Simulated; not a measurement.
# B chain started as a strip of triangles: period, moment and channels by functional, part 2 of 3

Wanted: the relaxed geometry and the open channels of the B chain started as a strip of triangles, by several methods.

DFT PBE, plane waves, PAW; relaxation of a chain's period (the session's first sound run).

So far. Step 2 (The relaxed wire, level PBE, cutoff 420 eV): The cell's length comes to 1.609 Å with no moment.

**3. The wire at its relaxed period, level PBE, cutoff 420 eV**

This step: DFT PBE, plane waves, PAW; channels and complex bands of a perfect chain.

At the relaxed period the Bloch states of the perfect chain are found at each energy: those that move forward count the open channels, and those that decay describe how a disturbance dies away inside the wire itself. An energy step of 0.035 eV is under the 0.039 eV that the program asks for its thermal average at 300 K.

input.yaml

```yaml
crystal:
  lattice:
    - [9.0, 0.0, 0.0]
    - [0.0, 7.5, 0.0]
    - [0.0, 0.0, 1.6089242594]
  atoms:
    - { symbol: B, position: [0.417167245, 0.5, 0.0] }
    - { symbol: B, position: [0.582832755, 0.5, 0.5] }
kpoints:
  mp_grid: { grid: [1, 1, 50] }
  band_path: { path: ["Γ", Z], npoints: 60 }
scf:
  occupations: { method: fermi_dirac, width: 0.05 }
hamiltonian:
  xc: pbe
output:
  transmission:
    e_range: [-2, 2]
    de: 0.035
    kmesh: [1, 1]
    reduced_basis: true
    leads: [[0, 0]]
  dos: { projected: true, e_range: [-6, 4] }
  write_potential: true
  write_density: true
  volumetric_format: npy
  elf: true
```

Run with:

```
$ dft run input.yaml --threads 4 --pin off --max-ram 8192MiB --backend cpu --events-out ev --progress --plain --runs-dir out
```

Numbers of over 12 decimals in the logs are rounded to 6 here.

The program printed:

```text
[...]
Crystal: 2 atoms, lattice volume = 108.602 Å³
Basis set: ecut = 420 eV, 2143 PW (Γ)
Bands: 7, of which v1, the nominal top of the filled ones, is band 3 counted from 1 (2 counted from 0)
Symmetry: 8 space group operations
[...]
k-points: 26 of 50
[...]
SCF iter   1: F=—  HF=-310.511432 eV  |F-HF|=—  |Δ(HF+E_count)|=         —  Δρ=3.87e-3  dr2=1.35e-2  ethr=1.77e-3  ⟨swp⟩=5.4  Hψ=1550  notcnv=0
[...]
SCF iter   6: F=-310.516408 eV  HF=-310.516408 eV  |F-HF|=1.00e-9  |Δ(HF+E_count)|=   1.97e-7  Δρ=1.41e-6  dr2=1.35e-9  ethr=1.40e-9  ⟨swp⟩=3.8  Hψ=916  notcnv=0
SCF 1 converged in 6 iterations: F = -310.516408 eV  dr2 = 1.35e-9
[...]
NSCF: frozen V_eff on 61 k-points
transmission: 2 of 12 steps passed
transmission: 4 of 12 steps passed
[...]
transmission: 12 of 12 steps passed
WARN: The output density's exchange-correlation potential varies sharply where the density is thin. Do not read a vacuum level from v_tot or v_xc, or from such a field of the output density. On a cell that repeats whose density bears no net charge and no dipole along the vacuum's axis use v_es (v_loc + v_h of the components); under efield.dipole_correction with no amplitude use v_es + v_field, which holds any externa [...]
SCF converged after 6 iterations
Free energy (F): -310.516408 eV
[...]
Internal energy: -310.515272 eV  (E = F + TS)
E sigma→0 (E₀):  -310.515840 eV
Entropy (-TS):   -0.001136 eV (-0.568 meV/atom)
Fermi energy:    -3.298322 eV
[...]
--- Band table (eV; the first three rows and the last of 26) ---
[...]
--- Transmission ---
  basis      : 595 plane waves across, 2 finite elements along
  points     : 1, standing for a mesh of 1 x 1
  filling    : by the input's occupations and mesh, since the crystals that have channels conduct as metals do. If one of these is a semiconductor, that mesh has misplaced its level
  energies   : 115 from -2.000000 to 1.990000 eV about the Fermi level, 0.035000 eV apart; the leads are filled to 0.000000 eV, and channels, transmission and decay are at -0.005000 eV
  crystal 0  : B2, at the sites [0, 0], period 1.6089 Å: whole cells are its period
    offset         : up to 0.0000 Å between an atom of the period and one for which it stands
    filled         : 18.9 meV over the level at which it is neutral
    channels       : 2.000000e0 a spin
    conductance    : 2.2957e14 S/m² at 300 K; may be off by some 0.0 % by where its bands' edges are placed, 0.0 % from the distance to neutral
```

It took 13 s on 4 threads of Arm Neoverse V1, shared host; peak memory 0.43 GiB; 38 s of CPU time.

In the SCF lines HF is the Harris–Foulkes energy and dr2 the Hartree energy of the density residual, in eV; the loop may stop once dr2 is under the threshold and the program's other checks hold. Hψ counts applications of the Hamiltonian.

This step gave:

```
energy at zero smearing                                  : -310.5158 eV
channels at the energy nearest the Fermi level, one spin : 2
conductance of the lead as this run defines it           : 2.000 G₀
band gap                                                 : 0 eV
```

Table of open channels of the lead, one spin by energy, zero at the Fermi level:

| energy (eV) | open channels of the lead, one spin |
| --- | --- |
| -2.000 | 2 |
| -1.510 | 2 |
| -0.985 | 2 |
| -0.495 | 2 |
| -0.005 | 2 |
| 0.485 | 2 |
| 1.010 | 2 |
| 1.500 | 3 |

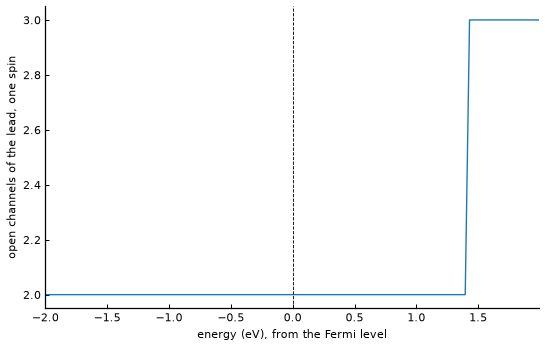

Open channels of the lead, one spin against energy.

The slowest values at each energy, most degenerate partners merged, listed up to 1.5 1/Å. Table of Im kz of the slowest decaying states by energy, zero at the Fermi level:

| energy (eV) | decay 1 (Å⁻¹) | decay 2 (Å⁻¹) | decay 3 (Å⁻¹) | decay 4 (Å⁻¹) |
| --- | --- | --- | --- | --- |
| -2.000 | 0.408 | 0.970 | 1.30 | 1.40 |
| -1.510 | 0.455 | 0.899 | 1.25 | 1.35 |
| -0.985 | 0.491 | 0.815 | 1.19 | 1.30 |
| -0.495 | 0.516 | 0.728 | 1.13 | 1.25 |
| -0.005 | 0.533 | 0.628 | 1.07 | 1.19 |
| 0.485 | 0.510 | 0.543 | 1.01 | 1.14 |
| 1.010 | 0.338 | 0.549 | 0.938 | 1.08 |
| 1.500 | 0.549 | 0.865 | 1.01 | 1.11 |

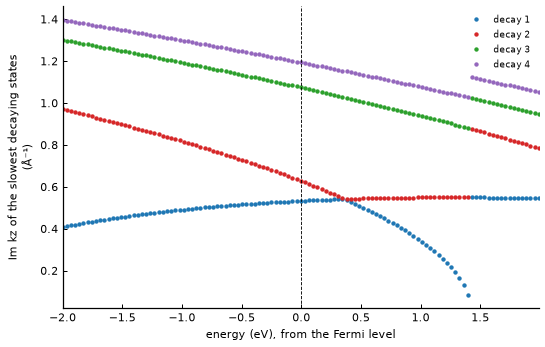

Im kz of the slowest decaying states against energy.

Electronic bands along the path, in eV, zero at the Fermi level:

| point | band 1 | band 2 | band 3 | band 4 | band 5 | band 6 | band 7 |
| --- | --- | --- | --- | --- | --- | --- | --- |
| Γ | -13.42 | -6.11 | -4.16 | -2.80 | 1.42 | 4.25 | 5.40 |
| Z | -5.17 | -5.17 | 7.75 | 7.75 | 8.54 | 8.54 | 10.17 |

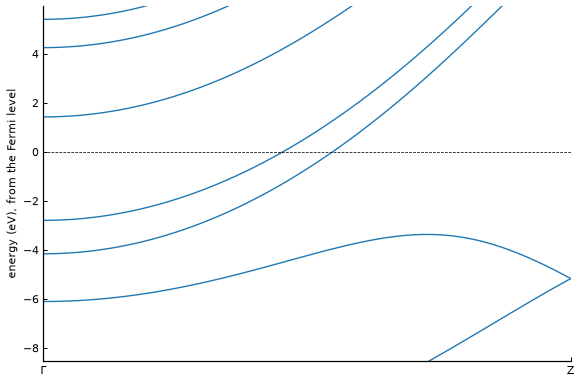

Electronic bands along the path.

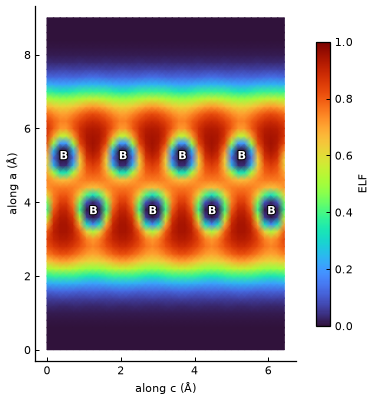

ELF in the ca plane at fractional y = 0.500, with atoms of B within 0.2 Å of it. It is the smooth field of the valence electrons, not physical close to the nuclei. The map starts off the cell's origin, so that atoms lie inside it.

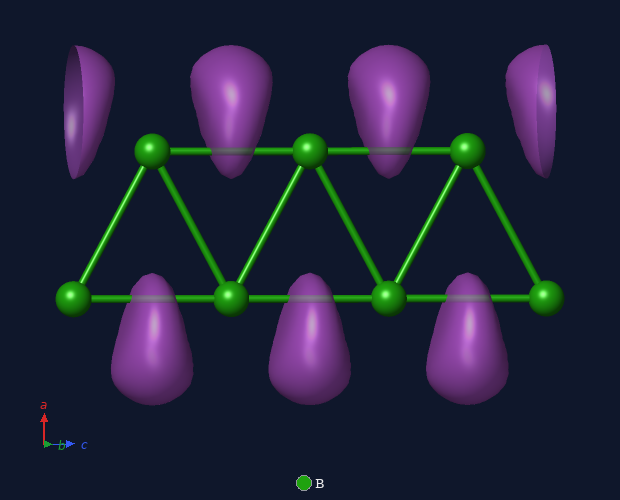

Surface of ELF = 0.85. 1×1×3 cells are drawn.

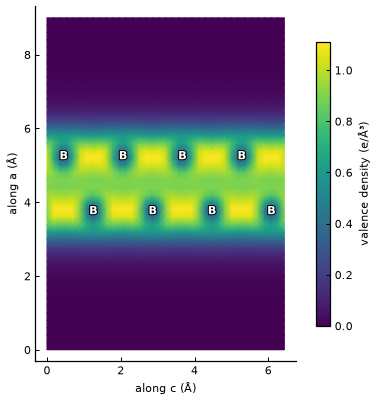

Valence density in the ca plane at fractional y = 0.500, with atoms of B within 0.2 Å of it. It is the smooth field of the valence electrons, not physical close to the nuclei. The map starts off the cell's origin, so that atoms lie inside it.

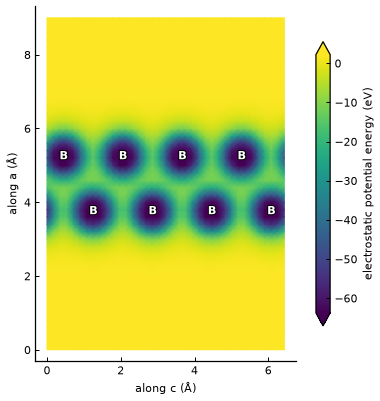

Electrostatic potential energy in the ca plane at fractional y = 0.500, with atoms of B within 0.2 Å of it. With pseudopotentials it is smooth inside the atoms' cores, unlike the true potential. The map starts off the cell's origin, so that atoms lie inside it.

By hand: the program gives 2.2957 × 10^14 S/m² over the cell's cross-section of 67.50 Å² = 6.750 × 10^-19 m², so one cell conducts 1.550 × 10^-4 S. Divided by G0 = 2e²/h = 7.748 × 10^-5 S this is 2.00 G0, a resistance of 6.45 kΩ.

At the computed energy nearest the Fermi level there are 2 channels a spin, and the thermal average gives 2.00 G₀.

**4. Relaxation of atoms and period**

This step: DFT LDA, plane waves, PAW; relaxation of a chain's period.

The relaxation is repeated under another functional. LDA has no gradient terms and tends to overbind, so it marks the short end of the likely bond lengths.

input.yaml

```yaml
crystal:
  lattice:
    - [9.0, 0.0, 0.0]
    - [0.0, 7.5, 0.0]
    - [0.0, 0.0, 1.64388]
  atoms:
    - { symbol: B, position: [0.421973333, 0.5, 0.0], spin: 0.3 }
    - { symbol: B, position: [0.578026667, 0.5, 0.5], spin: 0.3 }
magnetization:
  spin_polarized: true
kpoints:
  mp_grid: { grid: [1, 1, 49] }
scf:
  occupations: { method: fermi_dirac, width: 0.05 }
hamiltonian:
  xc: lda
relax:
  cell: { fix: [a, b, alpha, beta, gamma] }
  max_steps: 60
```

The program printed:

```text
[...]
Crystal: 2 atoms, lattice volume = 110.962 Å³
Basis set: ecut = 420 eV, 2187 PW (Γ)
Bands: 8, of which v1, the nominal top of the filled ones, is band 3 counted from 1 (2 counted from 0)
Symmetry: 8 space group operations
[...]
k-points: 25 of 49
[...]
Starting moments: Σ|m| = 0.6 μB on 2 of 2 sites
[...]
0.000000       0.032721       0.000000
        0.000000       0.000000      -0.020637
  P = ⅓ Tr σ = -0.0079 GPa (-0.079 kbar)
--- Relaxed structure (5 steps of the walk, 5 accepted, 1 SCFs on fresh bases) ---
[...]
cell:  # Å, volume = 107.8966 Å³
    - [9.0, 0.0, 0.0]
    - [0.0, 7.5, 0.0]
    - [0.0, 0.0, 1.598468]
  atoms:
    - { symbol: B, position: [0.418541, 0.5, 0.0] }
    - { symbol: B, position: [0.581459, 0.5, 0.5] }
[key lines of the parts left out:]
SCF converged after 5 iterations
Magnetization: 0.0000 μB (3.0000 up, 3.0000 down)
Free energy (F): -297.818120 eV
Fermi energy:    -3.532984 eV
```

It took 6.2 s on 4 threads; peak memory 0.33 GiB; 20 s of CPU time.

Step by step:

| step | energy less that of the first step (eV) | largest force component (eV/Å) | pressure (GPa) | volume (Å³) |
| --- | --- | --- | --- | --- |
| 1 | 0.0000 | 0.8197 | -0.76 | 110.96 |
| 2 | -0.0469 | 0.5921 | -0.18 | 109.25 |
| 3 | -0.0666 | 0.0543 | 0.12 | 107.61 |
| 4 | -0.0670 | 0.0043 | -0.01 | 107.93 |
| 5 | -0.0670 | 0.0006 | 0.00 | 107.90 |
| 6* | -0.0661 | 0.0005 | -0.01 | 107.90 |

Relaxation steps marked * repeat the geometry before them on a plane-wave basis chosen anew for their cell, so energy and pressure can jump there.

The run keeps the 8 symmetry operations that it works with, so distortions that break them were not tested.

| cell as run | before | after | change |
| --- | --- | --- | --- |
| c (Å) | 1.644 | 1.598 | -2.8 % |

The atoms that moved most (Å, along periodic axes as changes of fractional coordinates times the final cell, across vacuum about the mean position):

| atom | dx | dy | dz | length |
| --- | --- | --- | --- | --- |
| B1 | -0.031 | 0.000 | 0.000 | 0.031 |
| B2 | 0.031 | 0.000 | 0.000 | 0.031 |

Final coordinates:

```
B
1.0
     9.00000    0.00000    0.00000
     0.00000    7.50000    0.00000
     0.00000    0.00000    1.59847
B
2
Direct
  0.41854 0.50000 0.00000
  0.58146 0.50000 0.50000
```

The cell's length comes to 1.598 Å, -0.6 % against the first run, with no moment.

The cell shrank by 2.8 % in its periodic edges. First to last step the energy falls by 0.066 eV, across changes of basis; the largest move, 0.031 Å, is that of B1 and 1 other atom alike.

**5. The wire at its relaxed period, level LDA, cutoff 420 eV**

This step: DFT LDA, plane waves, PAW; channels and complex bands of a perfect chain.

The channels are counted again under LDA, at the period that it gave.

input.yaml

```yaml
crystal:
  lattice:
    - [9.0, 0.0, 0.0]
    - [0.0, 7.5, 0.0]
    - [0.0, 0.0, 1.5984676451]
  atoms:
    - { symbol: B, position: [0.418540808, 0.5, 0.0] }
    - { symbol: B, position: [0.581459192, 0.5, 0.5] }
kpoints:
  mp_grid: { grid: [1, 1, 51] }
  band_path: { path: ["Γ", Z], npoints: 60 }
scf:
  occupations: { method: fermi_dirac, width: 0.05 }
hamiltonian:
  xc: lda
output:
  transmission:
    e_range: [-2, 2]
    de: 0.035
    kmesh: [1, 1]
    reduced_basis: true
    leads: [[0, 0]]
  dos: { projected: true, e_range: [-6, 4] }
```

The program printed:

```text
[...]
Crystal: 2 atoms, lattice volume = 107.897 Å³
Basis set: ecut = 420 eV, 2123 PW (Γ)
Bands: 7, of which v1, the nominal top of the filled ones, is band 3 counted from 1 (2 counted from 0)
Symmetry: 8 space group operations
[...]
k-points: 26 of 51
[...]
Fermi energy:    -3.558248 eV
[...]
--- Band table (eV; the first three rows and the last of 26) ---
[...]
--- Transmission ---
  basis      : 595 plane waves across, 2 finite elements along
  points     : 1, standing for a mesh of 1 x 1
[...]
crystal 0  : B2, at the sites [0, 0], period 1.5985 Å: whole cells are its period
[...]
filled         : 26.0 meV under the level at which it is neutral
    channels       : 2.000000e0 a spin
[...]
[key lines of the parts left out:]
SCF converged after 6 iterations
Free energy (F): -297.816970 eV
```

Elapsed: 12 s, on 4 threads; peak memory 0.43 GiB; 36 s of CPU time.

At the computed energy nearest the Fermi level there are 2 channels a spin, and the thermal average gives 2.00 G₀.

**6. The relaxed wire**

This step: DFT PBEsol, plane waves, PAW; relaxation of a chain's period.

The relaxation is repeated under another functional. PBEsol weakens PBE's gradient terms and usually lands between LDA and PBE.

input.yaml

```yaml
crystal:
  lattice:
    - [9.0, 0.0, 0.0]
    - [0.0, 7.5, 0.0]
    - [0.0, 0.0, 1.64388]
  atoms:
    - { symbol: B, position: [0.421973333, 0.5, 0.0], spin: 0.3 }
    - { symbol: B, position: [0.578026667, 0.5, 0.5], spin: 0.3 }
magnetization:
  spin_polarized: true
kpoints:
  mp_grid: { grid: [1, 1, 49] }
scf:
  occupations: { method: fermi_dirac, width: 0.05 }
hamiltonian:
  xc: pbesol
relax:
  cell: { fix: [a, b, alpha, beta, gamma] }
  max_steps: 60
```

The program printed:

```text
[...]
Crystal: 2 atoms, lattice volume = 110.962 Å³
Basis set: ecut = 420 eV, 2187 PW (Γ), exchange–correlation on 128×108×24 points (8 copies of the dense FFT grid, shifted against one another)
Bands: 8, of which v1, the nominal top of the filled ones, is band 3 counted from 1 (2 counted from 0)
Symmetry: 8 space group operations
[...]
0.000000       0.034581       0.000000
        0.000000       0.000000      -0.034838
  P = ⅓ Tr σ = -0.0173 GPa (-0.173 kbar)
--- Relaxed structure (4 steps of the walk, 4 accepted, 1 SCFs on fresh bases) ---
[...]
cell:  # Å, volume = 108.5576 Å³
    - [9.0, 0.0, 0.0]
    - [0.0, 7.5, 0.0]
    - [0.0, 0.0, 1.608261]
  atoms:
    - { symbol: B, position: [0.417531, 0.5, 0.0] }
    - { symbol: B, position: [0.582469, 0.5, 0.5] }
[key lines of the parts left out:]
SCF converged after 4 iterations
Magnetization: -0.0000 μB (3.0000 up, 3.0000 down)
Free energy (F): -303.739423 eV
Fermi energy:    -3.386851 eV
```

It took 5.6 s on 4 threads; peak memory 0.35 GiB; 20 s of CPU time.

The steps of the relaxation:

| step | energy less that of the first step (eV) | largest force component (eV/Å) | pressure (GPa) | volume (Å³) |
| --- | --- | --- | --- | --- |
| 1 | 0.0000 | 1.1724 | -0.15 | 110.96 |
| 2 | -0.0449 | 0.8021 | 0.15 | 109.62 |
| 3 | -0.0699 | 0.0720 | 0.00 | 108.44 |
| 4 | -0.0701 | 0.0073 | -0.01 | 108.56 |
| 5* | -0.0694 | 0.0072 | -0.02 | 108.56 |

Relaxation steps marked * repeat the geometry before them on a plane-wave basis chosen anew for their cell, so energy and pressure can jump there.

Forces are held to the 8 operations that the run works with; a distortion that breaks them can't arise in this run.

| cell as run | before | after | change |
| --- | --- | --- | --- |
| c (Å) | 1.644 | 1.608 | -2.2 % |

The atoms that moved most (Å, along periodic axes as changes of fractional coordinates times the final cell, across vacuum about the mean position):

| atom | dx | dy | dz | length |
| --- | --- | --- | --- | --- |
| B1 | -0.040 | 0.000 | 0.000 | 0.040 |
| B2 | 0.040 | 0.000 | 0.000 | 0.040 |

The relaxed structure:

```cif
data_structure
_symmetry_space_group_name_H-M 'P 1'
_symmetry_Int_Tables_number 1
_cell_length_a 9.0000
_cell_length_b 7.5000
_cell_length_c 1.6083
_cell_angle_alpha 90.000
_cell_angle_beta 90.000
_cell_angle_gamma 90.000
_cell_volume 108.56
loop_
_atom_site_label
_atom_site_type_symbol
_atom_site_fract_x
_atom_site_fract_y
_atom_site_fract_z
_atom_site_occupancy
B1 B 0.41753 0.50000 0.00000 1
B2 B 0.58247 0.50000 0.50000 1
```

The cell's length comes to 1.608 Å, -0.0 % against the first run, with no moment.

**7. The perfect wire, level PBEsol, cutoff 420 eV**

This step: DFT PBEsol, plane waves, PAW; channels and complex bands of a perfect chain.

The channels are counted again under PBEsol, at the period that it gave.

input.yaml

```yaml
crystal:
  lattice:
    - [9.0, 0.0, 0.0]
    - [0.0, 7.5, 0.0]
    - [0.0, 0.0, 1.608261406]
  atoms:
    - { symbol: B, position: [0.417531131, 0.5, 0.0] }
    - { symbol: B, position: [0.582468869, 0.5, 0.5] }
kpoints:
  mp_grid: { grid: [1, 1, 50] }
  band_path: { path: ["Γ", Z], npoints: 60 }
scf:
  occupations: { method: fermi_dirac, width: 0.05 }
hamiltonian:
  xc: pbesol
output:
  transmission:
    e_range: [-2, 2]
    de: 0.035
    kmesh: [1, 1]
    reduced_basis: true
    leads: [[0, 0]]
  dos: { projected: true, e_range: [-6, 4] }
```

The program printed:

```text
[...]
Crystal: 2 atoms, lattice volume = 108.558 Å³
Basis set: ecut = 420 eV, 2143 PW (Γ)
Bands: 7, of which v1, the nominal top of the filled ones, is band 3 counted from 1 (2 counted from 0)
Symmetry: 8 space group operations
[...]
k-points: 26 of 50
[...]
Fermi energy:    -3.348456 eV
[...]
--- Band table (eV; the first three rows and the last of 26) ---
[...]
--- Transmission ---
  basis      : 595 plane waves across, 2 finite elements along
  points     : 1, standing for a mesh of 1 x 1
[...]
crystal 0  : B2, at the sites [0, 0], period 1.6083 Å: whole cells are its period
[...]
filled         : 16.0 meV over the level at which it is neutral
    channels       : 2.000000e0 a spin
[...]
[key lines of the parts left out:]
SCF converged after 6 iterations
Free energy (F): -303.739645 eV
```

Wall time 11 s (4 threads); peak memory 0.41 GiB; 36 s of CPU time.

At the computed energy nearest the Fermi level there are 2 channels a spin, and the thermal average gives 2.00 G₀.

**8. Relaxing the period, cutoff 500 eV**

This step: DFT r2SCAN, plane waves, PAW; relaxation of a chain's period.

The relaxation is repeated under another functional. r2SCAN also reads the kinetic-energy density; it often gives larger moments and wider gaps than PBE, at a higher cost. Against the first PBE run of this kind, the cutoff is 500 eV against 420.

input.yaml

```yaml
crystal:
  lattice:
    - [9.0, 0.0, 0.0]
    - [0.0, 7.5, 0.0]
    - [0.0, 0.0, 1.64388]
  atoms:
    - { symbol: B, position: [0.421973333, 0.5, 0.0], spin: 0.3 }
    - { symbol: B, position: [0.578026667, 0.5, 0.5], spin: 0.3 }
magnetization:
  spin_polarized: true
kpoints:
  mp_grid: { grid: [1, 1, 49] }
scf:
  occupations: { method: fermi_dirac, width: 0.05 }
hamiltonian:
  xc: r2scan
relax:
  cell: { fix: [a, b, alpha, beta, gamma] }
  max_steps: 60
```

The program printed:

```text
[...]
Crystal: 2 atoms, lattice volume = 110.962 Å³
Basis set: ecut = 500 eV, 2743 PW (Γ), exchange–correlation on 288×240×48 points (64 copies of the dense FFT grid, shifted against one another)
Bands: 8, of which v1, the nominal top of the filled ones, is band 3 counted from 1 (2 counted from 0)
Symmetry: 8 space group operations
[...]
0.000000       0.037004       0.000000
        0.000000       0.000000      -0.000906
  P = ⅓ Tr σ = 0.0009 GPa (0.009 kbar)
--- Relaxed structure (5 steps of the walk, 5 accepted, 1 SCFs on fresh bases) ---
[...]
cell:  # Å, volume = 108.1791 Å³
    - [9.0, 0.0, 0.0]
    - [0.0, 7.5, 0.0]
    - [0.0, 0.0, 1.602654]
  atoms:
    - { symbol: B, position: [0.417400, 0.5, 0.0] }
    - { symbol: B, position: [0.582600, 0.5, 0.500000] }
[key lines of the parts left out:]
SCF converged after 4 iterations
Magnetization: 0.0000 μB (3.0000 up, 3.0000 down)
Free energy (F): -311.749567 eV
Fermi energy:    -3.416558 eV
```

The job ended after 20 s (4 threads; peak memory 0.61 GiB; 75 s of CPU time).

Relaxation path:

| step | energy less that of the first step (eV) | largest force component (eV/Å) | pressure (GPa) | volume (Å³) |
| --- | --- | --- | --- | --- |
| 1 | 0.0000 | 1.2654 | -0.32 | 110.96 |
| 2 | -0.0578 | 0.8092 | 0.08 | 109.32 |
| 3 | -0.0826 | 0.0263 | 0.10 | 108.05 |
| 4 | -0.0827 | 0.0031 | -0.02 | 108.21 |
| 5 | -0.0827 | 0.0004 | 0.00 | 108.18 |
| 6* | -0.0827 | 0.0004 | 0.00 | 108.18 |

Relaxation steps marked * repeat the geometry before them on a plane-wave basis chosen anew for their cell, so energy and pressure can jump there.

The run keeps the 8 symmetry operations that it works with, so distortions that break them were not tested.

| cell as run | before | after | change |
| --- | --- | --- | --- |
| c (Å) | 1.644 | 1.603 | -2.5 % |

The atoms that moved most (Å, along periodic axes as changes of fractional coordinates times the final cell, across vacuum about the mean position):

| atom | dx | dy | dz | length |
| --- | --- | --- | --- | --- |
| B1 | -0.041 | 0.000 | 0.000 | 0.041 |
| B2 | 0.041 | 0.000 | 0.000 | 0.041 |

The relaxed structure:

```cif
data_structure
_symmetry_space_group_name_H-M 'P 1'
_symmetry_Int_Tables_number 1
_cell_length_a 9.0000
_cell_length_b 7.5000
_cell_length_c 1.6027
_cell_angle_alpha 90.000
_cell_angle_beta 90.000
_cell_angle_gamma 90.000
_cell_volume 108.18
loop_
_atom_site_label
_atom_site_type_symbol
_atom_site_fract_x
_atom_site_fract_y
_atom_site_fract_z
_atom_site_occupancy
B1 B 0.41740 0.50000 0.00000 1
B2 B 0.58260 0.50000 0.50000 1
```

The cell's length comes to 1.603 Å, -0.4 % against the first run, with no moment.

The cell shrank by 2.5 % in its periodic edges. From the first step to the last the energy fell by 0.083 eV, across changes of basis, and the largest move was 0.041 Å (B1 and 1 other atom alike).

(Part 2 of 3 ends here.)

[Logs are printed without paths, hosts, clocks, repeated set-up lines and the standing remarks that a program may print on its own settings, such as how far it seeks lower states.]

[Hosts, paths, dates, database ids (printed as entryN), source tags and the programs' standing remarks are cut or masked in the printed files.]
